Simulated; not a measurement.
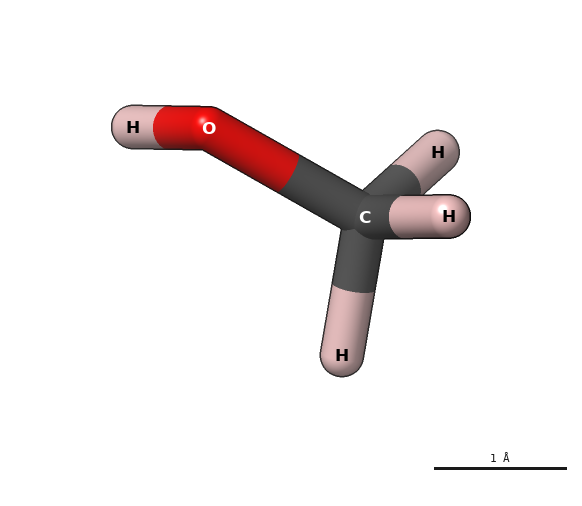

A stick model of a molecule. Every bond is drawn as one stick, whatever its order.

The computed structure is the end point of a PBE0-D4/def2-TZVP optimisation.

**Count the atoms of each element.**

CH4O, 6 atoms: 1 carbon, 4 hydrogen and 1 oxygen.

**Count the bonded pairs by element.**

3 C–H, 1 C–O, 1 O–H. Sticks follow a distance rule.

**Which point group does it belong to?**

Cs.

**How many atoms are distinct by symmetry?**

5: 1 O, 1 C, 1 H, 1 H, 2 H.

Timing: the PBE0-D4/def2-TZVP relaxation behind this (6 atoms in its input) took 2 s (wall time) on 4 threads of Arm Neoverse V2. The host was shared, so the time is rough. The program was a development build.
